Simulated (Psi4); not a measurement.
**Run report: GeClF, single-point calculation**

- system: GeClF
- method: MP2.5/def2-TZVP, RHF (Psi4 1.11)

The geometry comes from this level: PBE0-D4/def2-TZVP.

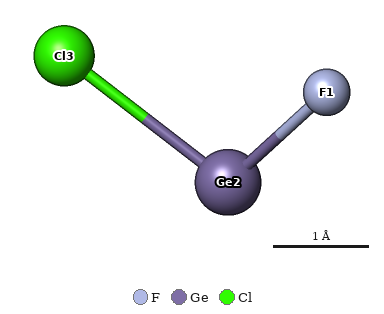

Figure 1. The input geometry (ball-and-stick view, seen at a tilt; atoms are numbered from 1 in the order of the input). Sticks mark near contacts. Bond lengths as drawn: Cl–Ge 2.18 Å and F–Ge 1.75 Å.

**The input (input.json)**
```
{
 "schema_name": "qcschema_input",
 "schema_version": 1,
 "molecule": {
  "schema_name": "qcschema_molecule",
  "schema_version": 2,
  "symbols": ["F", "Ge", "Cl"],
  "geometry": [0.20862576, 2.68095445, 0.38966153, -1.44148309, 0.06727425, -0.77535463, 1.21244828, -2.87068296, 0.36093769],
  "molecular_charge": 0,
  "molecular_multiplicity": 1,
  "fix_symmetry": "c1",
  "fix_com": true,
  "fix_orientation": true
 },
 "driver": "energy",
 "model": {
  "method": "mp2.5",
  "basis": "def2-TZVP"
 },
 "keywords": {
  "reference": "rhf",
  "scf_type": "pk",
  "freeze_core": true,
  "mp_type": "df",
  "e_convergence": 1e-11
 }
}
```

Run on 1 thread of Intel Xeon (Granite Rapids), 16 GiB of memory available, shared host.

Launched with:
```bash
psi4 --qcschema input.json -n 1 --memory 1600MB
```

**The program's output**
```
Psi4 1.11 release

   => Loading Basis Set <=

    Name: DEF2-TZVP
    Role: ORBITAL
    Keyword: BASIS

         ---------------------------------------------------------
                                   SCF
                              RHF Reference
                        1 Threads,   1525 MiB Core
         ---------------------------------------------------------

  ==> Geometry <==

    Molecular point group: c1
    Full point group: C1

    Geometry (in Bohr), charge = 0, multiplicity = 1:

       Center              X                  Y                   Z               Mass
    ------------   -----------------  -----------------  -----------------  -----------------
         F            0.208625760000     2.680954450000     0.389661530000    18.998403162730
         GE          -1.441483090000     0.067274250000    -0.775354630000    73.921177761000
         CL           1.212448280000    -2.870682960000     0.360937690000    34.968852682000

  Running in c1 symmetry.

  Rotational constants: A =      0.30431  B =      0.12414  C =      0.08817 [cm^-1]
  Rotational constants: A =   9123.01422  B =   3721.53114  C =   2643.26852 [MHz]
  Nuclear repulsion =  246.377351970160703

  Charge       = 0
  Multiplicity = 1
  Electrons    = 58
  Nalpha       = 29
  Nbeta        = 29

  ==> Algorithm <==

  SCF Algorithm Type is PK.
  DIIS enabled.
  MOM disabled.
  Fractional occupation disabled.
  Guess Type is SAD.
  Energy threshold   = 1.00e-11
  Density threshold  = 1.00e-08
  Integral threshold = 1.00e-12

  ==> Primary Basis <==

  Basis Set: DEF2-TZVP
    Blend: DEF2-TZVP
    Number of shells: 40
    Number of basis functions: 116
    Number of Cartesian functions: 133
    Spherical Harmonics?: true
    Max angular momentum: 3

  ==> Integral Setup <==

  Using in-core PK algorithm.
   Calculation information:
      Number of atoms:                   3
      Number of AO shells:              40
      Number of primitives:             85
      Number of atomic orbitals:       133
      Number of basis functions:       116

      Integral cutoff                 1.00e-12
      Number of threads:                 1

  Performing in-core PK
  Using 46056582 doubles for integral storage.
  We computed 279084 shell quartets total.
  Whereas there are 336610 unique shell quartets.

  ==> DiskJK: Disk-Based J/K Matrices <==

    J tasked:                  Yes
    K tasked:                  Yes
    wK tasked:                  No
    Memory [MiB]:             1144
    Schwarz Cutoff:          1E-12

  Minimum eigenvalue in the overlap matrix is 7.6415013395E-03.
  Reciprocal condition number of the overlap matrix is 1.8857042166E-03.
    Using symmetric orthogonalization.

  ==> Pre-Iterations <==

  SCF Guess: Superposition of Atomic Densities via on-the-fly atomic UHF (no occupation information).

   -------------------------
    Irrep   Nso     Nmo
   -------------------------
     A        116     116
   -------------------------
    Total     116     116
   -------------------------

  ==> Iterations <==

                        Total Energy        Delta E     RMS |[F,P]|

   @RHF iter SAD: -2629.77844308537624   -2.62978e+03   0.00000e+00
   @RHF iter   1: -2633.40401721788839   -3.62557e+00   2.25201e-02 DIIS/ADIIS
   @RHF iter   2: -2633.87486798656573   -4.70851e-01   1.87418e-02 DIIS/ADIIS
   @RHF iter   3: -2634.44486169247330   -5.69994e-01   9.97921e-04 DIIS/ADIIS
   @RHF iter   4: -2634.44774730582003   -2.88561e-03   2.12189e-04 DIIS/ADIIS
   @RHF iter   5: -2634.44798553182954   -2.38226e-04   8.15407e-05 DIIS
   @RHF iter   6: -2634.44802771365266   -4.21818e-05   1.62597e-05 DIIS
   @RHF iter   7: -2634.44803296067266   -5.24702e-06   6.51247e-06 DIIS
   @RHF iter   8: -2634.44803377831613   -8.17643e-07   2.58030e-06 DIIS
   @RHF iter   9: -2634.44803395691451   -1.78598e-07   5.97734e-07 DIIS
   @RHF iter  10: -2634.44803396586121   -8.94670e-09   1.21552e-07 DIIS
   @RHF iter  11: -2634.44803396610041   -2.39197e-10   3.41981e-08 DIIS
   @RHF iter  12: -2634.44803396612178   -2.13731e-11   9.19322e-09 DIIS
   @RHF iter  13: -2634.44803396612815   -6.36646e-12   1.66792e-09 DIIS
  Energy and wave function converged.

  ==> Post-Iterations <==

    Orbital Energies [Eh]
    ---------------------

    Doubly Occupied:

       1A   -405.308865     2A   -104.827343     3A    -52.212797
       4A    -46.300231     5A    -46.299112     6A    -46.298389
       7A    -26.271290     8A    -10.556594     9A     -8.022962
      10A     -8.022183    11A     -8.022008    12A     -7.257042
      13A     -5.231972    14A     -5.228248    15A     -5.225534
      16A     -1.714530    17A     -1.705538    18A     -1.705385
      19A     -1.701927    20A     -1.697397    21A     -1.544300
      22A     -1.087968    23A     -0.732939    24A     -0.643662
      25A     -0.634080    26A     -0.576847    27A     -0.474125
      28A     -0.471433    29A     -0.404180

    Virtual:

      30A      0.007409    31A      0.107271    32A      0.136667
      33A      0.304694    34A      0.315557    35A      0.336462
      36A      0.339984    37A      0.354159    38A      0.378936
      39A      0.411991    40A      0.437928    41A      0.493257
      42A      0.519339    43A      0.538346    44A      0.573703
      45A      0.645502    46A      0.647855    47A      0.727190
      48A      0.729955    49A      0.789450    50A      0.816840
      51A      0.841948    52A      0.884991    53A      1.039974
      54A      1.066345    55A      1.073106    56A      1.103675
      57A      1.187132    58A      1.203890    59A      1.206169
      60A      1.274142    61A      1.294742    62A      1.326830
      63A      1.337494    64A      1.392839    65A      1.493268
      66A      1.601275    67A      2.111086    68A      2.116497
      69A      2.187910    70A      2.209081    71A      2.213917
      72A      2.315804    73A      2.317086    74A      2.408507
      75A      2.409869    76A      2.418733    77A      2.450360
      78A      2.546030    79A      2.553732    80A      2.562483
      81A      2.596475    82A      2.598261    83A      2.669379
      84A      2.690027    85A      2.749424    86A      2.931370
      87A      2.939064    88A      3.008338    89A      3.028165
      90A      3.116908    91A      3.144877    92A      3.743089
      93A      3.801153    94A      3.933987    95A      4.193166
      96A      4.409471    97A      4.467653    98A      5.206720
      99A      5.935190   100A      7.407194   101A      7.408074
     102A      7.408100   103A      7.412486   104A      7.439135
     105A      7.448526   106A      7.486419   107A      8.903711
     108A      8.911061   109A      9.117102   110A      9.139620
     111A      9.466167   112A     11.483709   113A     11.493356
     114A     11.746846   115A     25.670282   116A     58.654877

    Final Occupation by Irrep:
              A
    DOCC [    29 ]
    NA   [    29 ]
    NB   [    29 ]

  @RHF Final Energy: -2634.44803396612815

   => Energetics <=

    Nuclear Repulsion Energy =            246.3773519701607029
    One-Electron Energy =               -4161.2930097327698604
    Two-Electron Energy =                1280.4676237964811207
    Total Energy =                      -2634.4480339661276957

Computation Completed

Properties will be evaluated at   0.000000,   0.000000,   0.000000 [a0]

Properties computed using the SCF density matrix

 Multipole Moments:

 ------------------------------------------------------------------------------------
     Multipole            Electronic (a.u.)      Nuclear  (a.u.)        Total (a.u.)
 ------------------------------------------------------------------------------------

 L = 1.  Multiply by 2.5417464519 to convert [e a0] to [Debye]
 Dipole X            :         22.7909272          -23.6382063           -0.8472791
 Dipole Y            :         22.4292207          -22.5202443           -0.0910236
 Dipole Z            :         14.6994349          -15.1684537           -0.4690188
 Magnitude           :                                                    0.9727003

 ------------------------------------------------------------------------------------

	total time  =          3 seconds =       0.05 minutes
  Constructing Basis Sets for DFOCC...

   => Loading Basis Set <=

    Name: (DEF2-TZVP AUX)
    Role: JKFIT
    Keyword: DF_BASIS_SCF

   => Loading Basis Set <=

    Name: (DEF2-TZVP AUX)
    Role: RIFIT
    Keyword: DF_BASIS_CC

  Module DFOCC Options:
  ----------------------------------------------------------------------------
  ACTIVE                        => (empty)
  BASIS_RELATIVISTIC            => (empty)
  BENCH                         => (empty)
  CC_DIIS_MAX_VECS              => (empty)
  CC_DIIS_MIN_VECS              => (empty)
  CC_LAMBDA                     => (empty)
  CC_MAXITER                    => (empty)
  CC_TYPE                       => (empty)
  CHOLESKY                      => FALSE           !
  CHOLESKY_TOLERANCE            => (empty)
  CI_TYPE                       => (empty)
  COMPUT_S2                     => (empty)
  CUBEPROP_BASIS_FUNCTIONS      => (empty)
  CUBEPROP_FILEPATH             => (empty)
  CUBEPROP_ISOCONTOUR_THRESHOLD => (empty)
  CUBEPROP_ORBITALS             => (empty)
  CUBEPROP_TASKS                => (empty)
  CUBIC_BASIS_TOLERANCE         => (empty)
  CUBIC_BLOCK_MAX_POINTS        => (empty)
  CUBIC_GRID_OVERAGE            => (empty)
  CUBIC_GRID_SPACING            => (empty)
  CUTOFF                        => (empty)
  DDX                           => (empty)
  DEBUG                         => (empty)
  DERTYPE                       => (empty)
  DF_BASIS_CC                   => (empty)
  DIE_IF_NOT_CONVERGED          => (empty)
  DKH_ORDER                     => (empty)
  DOCC                          => (empty)
  DO_DIIS                       => (empty)
  DO_LEVEL_SHIFT                => (empty)
  DO_SCS                        => FALSE           !
  DO_SOS                        => FALSE           !
  E3_SCALE                      => (empty)
  EKT_IP                        => (empty)
  EXTERNAL_POTENTIAL_SYMMETRY   => (empty)
  E_CONVERGENCE                 => 1e-11           !
  FREEZE_CORE                   => 1               !
  FREEZE_CORE_POLICY            => (empty)
  FROZEN_DOCC                   => (empty)
  FROZEN_UOCC                   => (empty)
  HESS_TYPE                     => (empty)
  INTEGRAL_CUTOFF               => (empty)
  INTEGRAL_PACKAGE              => (empty)
  LEVEL_SHIFT                   => (empty)
  LINEQ_SOLVER                  => (empty)
  LITERAL_CFOUR                 => (empty)
  LS_THC_BASIS_TOLERANCE        => (empty)
  LS_THC_DF                     => (empty)
  LS_THC_PRUNING_SCHEME         => (empty)
  LS_THC_RADIAL_POINTS          => (empty)
  LS_THC_SPHERICAL_POINTS       => (empty)
  LS_THC_S_EPSILON              => (empty)
  LS_THC_WEIGHTS_TOLERANCE      => (empty)
  MAT_NUM_COLUMN_PRINT          => (empty)
  MAX_MOGRAD_CONVERGENCE        => (empty)
  MAX_RADIAL_MOMENT             => (empty)
  MBIS_D_CONVERGENCE            => (empty)
  MBIS_MAXITER                  => (empty)
  MBIS_PRUNING_SCHEME           => (empty)
  MBIS_RADIAL_POINTS            => (empty)
  MBIS_SPHERICAL_POINTS         => (empty)
  MOLDEN_WITH_VIRTUAL           => (empty)
  MOLDEN_WRITE                  => (empty)
  MO_DIIS_NUM_VECS              => (empty)
  MO_MAXITER                    => (empty)
  MO_STEP_MAX                   => (empty)
  MP2_AMP_TYPE                  => (empty)
  MP2_OS_SCALE                  => (empty)
  MP2_SOS_SCALE                 => (empty)
  MP2_SOS_SCALE2                => (empty)
  MP2_SS_SCALE                  => (empty)
  MP2_TYPE                      => (empty)
  MP_TYPE                       => DF              !
  NAT_ORBS                      => FALSE           !
  NUM_FROZEN_DOCC               => (empty)
  NUM_FROZEN_UOCC               => (empty)
  NUM_GPUS                      => (empty)
  OCC_ORBS_PRINT                => (empty)
  OEPROP                        => (empty)
  OO_SCALE                      => (empty)
  OPT_METHOD                    => (empty)
  ORBITAL_OPTIMIZER_PACKAGE     => (empty)
  ORB_OPT                       => FALSE           !
  ORB_RESP_SOLVER               => (empty)
  ORTH_TYPE                     => (empty)
  PARENT_SYMMETRY               => (empty)
  PCG_BETA_TYPE                 => (empty)
  PCG_CONVERGENCE               => (empty)
  PCG_MAXITER                   => (empty)
  PCM                           => (empty)
  PE                            => (empty)
  PPL_TYPE                      => (empty)
  PRINT                         => (empty)
  PRINT_NOONS                   => (empty)
  PROPERTIES                    => (empty)
  PROPERTIES_ORIGIN             => (empty)
  PUREAM                        => (empty)
  QCHF                          => (empty)
  QC_MODULE                     => (empty)
  RAS1                          => (empty)
  RAS2                          => (empty)
  RAS3                          => (empty)
  RAS4                          => (empty)
  READ_SCF_3INDEX               => (empty)
  REGULARIZATION                => (empty)
  REG_PARAM                     => (empty)
  RELATIVISTIC                  => (empty)
  REMP_A                        => (empty)
  RESTRICTED_DOCC               => (empty)
  RESTRICTED_UOCC               => (empty)
  RMS_MOGRAD_CONVERGENCE        => (empty)
  R_CONVERGENCE                 => (empty)
  SCF_TYPE                      => PK              !
  SCREENING                     => (empty)
  SCS_TYPE                      => (empty)
  SOCC                          => (empty)
  SOS_TYPE                      => (empty)
  TRIPLES_IABC_TYPE             => (empty)
  WFN                           => (empty)
  WFN_TYPE                      => DF-OMP2.5       !
  WRITER_FILE_LABEL             => (empty)
  ZORA_BASIS_TOLERANCE          => (empty)
  ZORA_NR_DEBUG                 => (empty)
  ZORA_PRUNING_SCHEME           => (empty)
  ZORA_RADIAL_POINTS            => (empty)
  ZORA_SPHERICAL_POINTS         => (empty)

	For this residual convergence, default PCG convergence is:     1.00e-07
	For this energy convergence, default residual convergence is:     5.01e-09

 ==============================================================================
 ==============================================================================
 ==============================================================================

                    DF-MP2.5

 ==============================================================================
 ==============================================================================
 ==============================================================================

	MO spaces...

	 FC   OCC   VIR   FV
	----------------------
	 15   14    87    0

	Number of basis functions in the DF-CC basis: 348

	Total memory requirement for DF+CC int:     69.12 MB

	Computing DF-MP2 energy ...
	=======================================================================
	Nuclear Repulsion Energy (a.u.)    :   246.37735197016070
	DF-HF Energy (a.u.)                : -2634.44803396612815
	REF Energy (a.u.)                  : -2634.44803396612815
	DF-MP2 Correlation Energy (a.u.)   :    -0.65972095834464
	DF-MP2 Total Energy (a.u.)         : -2635.10775492447283
	=======================================================================

	=======================================================================
	================ MP2.5 FINAL RESULTS ==================================
	=======================================================================
	Nuclear Repulsion Energy (a.u.)    :   246.37735197016070
	SCF Energy (a.u.)                  : -2634.44803396612815
	REF Energy (a.u.)                  : -2634.44803396612815
	DF-MP3 Correlation Energy (a.u.)   :    -0.66531562033970
	DF-MP3 Total Energy (a.u.)         : -2635.11334958646785
	DF-MP2.5 Correlation Energy (a.u.) :    -0.66251828934215
	DF-MP2.5 Total Energy (a.u.)       : -2635.11055225547034
	=======================================================================

	total time  =          2 seconds =       0.03 minutes

    Psi4 run time: 0:00:04.76
```

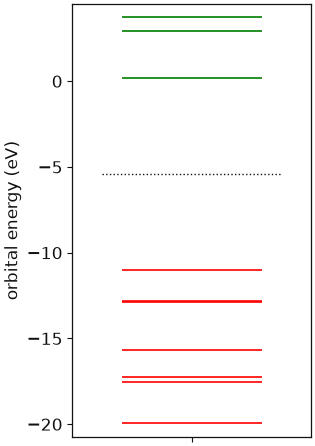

Figure 2. Orbital energies near the frontier (SCF reference); the dotted line parts filled from empty levels, and levels within 0.02 eV of each other stand side by side. Highest filled −11.00 eV, lowest empty 0.20 eV, 11.20 eV apart.

**Key numbers**

```tsv
quantity	value
outcome	converged
total energy	−2635.110552 hartree
SCF energy	−2634.448034 hartree
MP2 energy	−2635.107755 hartree
correlation energy	−0.662518 hartree
basis functions	116
HOMO of the SCF reference	−11.00 eV
LUMO of the SCF reference	0.20 eV
wall time	5.7 s
peak memory	0.56 GiB
```

**Notes**

Settings chosen away from the usual ones: e_convergence set to 1e-11.
